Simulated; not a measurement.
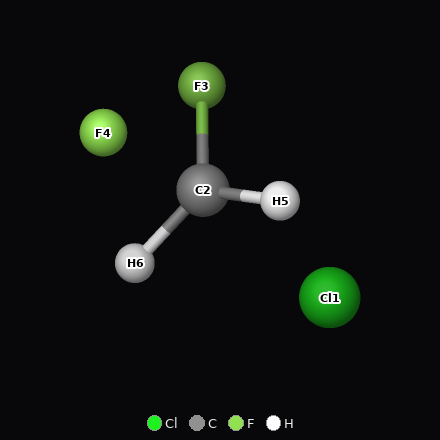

The system is the reacting system CH₂ClF₂ (fragments CH₂ClF + F where the first distance is long, Cl + CH₂F₂ where the second is long), charge −1; the picture shows the reference structure. The first coordinate is: distance C2–F4 (bond that forms); the second: distance Cl1–C2 (bond that breaks). Relaxed at each point: all other coordinates. The grid has 10 × 10 points. Points are written as (first, second). Energies: kcal/mol, counted from the lowest grid point. Energies and slopes of some neighbouring points disagree (a jump in structure or state, or too coarse a mesh). The reference is spin-restricted, so regions where a bond is pulled apart into radicals lie too high. The calculation used RKS PBE0-D4/def2-SVPD.

Its coordinates:

```xyz
6

Cl    0.0485   -2.1126    0.0968
C    -0.0017    0.1012   -0.0036
F    -0.6989    0.1473   -1.1305
F     0.1395    1.8348    0.2094
H     1.0712    0.0103   -0.0904
H    -0.5587    0.0191    0.9184
```

Range: distance C2–F4 (bond that forms) from 1.224 to 2.424 Å; distance Cl1–C2 (bond that breaks) from 1.602 to 2.802 Å.

What landscape does the calculation give?

Answer. The lowest grid point is at (1.407 Å, 2.802 Å). It lies in a valley that leaves the map towards separated partners. Some other grid points that lie below all their computed neighbours, which need not make them true minima: (1.407 Å, 1.679 Å) (43 kcal/mol higher). The highest grid point, (1.659 Å, 1.602 Å), lies 96 kcal/mol above the lowest.

```
second ↓, first →  1.224  1.301  1.407  1.528  1.659  1.800  1.947  2.100  2.260  2.424
            2.802      9      3      0      4     11     21     30     38     46     53
            2.638     19      8      4      7     13     21     29     36     43     49
            2.478     28     16     11     12     17     23     29     35     40     45
            2.325     41     28     21     20     22     26     30     34     37     41
            2.178     59     45     35     31     30     31     32     33     35     37
            2.037     81     65     52     44     39     36     34     33     33     34
            1.906     39     87     71     59     50     44     38     34     32     31
            1.785     41     44     91     76     64     53     45     38     34     32
            1.679     48     47     43     95     80     66     55     46     40     36
            1.602     57     54     49     52     96     80     67     56     49     42
```

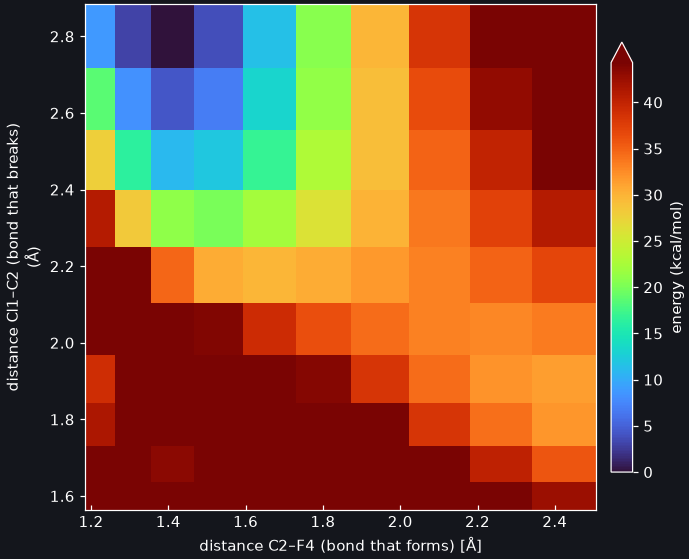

In the figure: one coloured cell a grid point, one colour for all values above the top of the scale.

Each point was launched as `dft run input.yaml --threads 1 --pin off --max-ram 2560MiB --backend cpu --events-out ev --progress --plain --runs-dir out`. The whole map (100 points run) took 20 min on 1 thread of Arm Neoverse V2 (shared host).
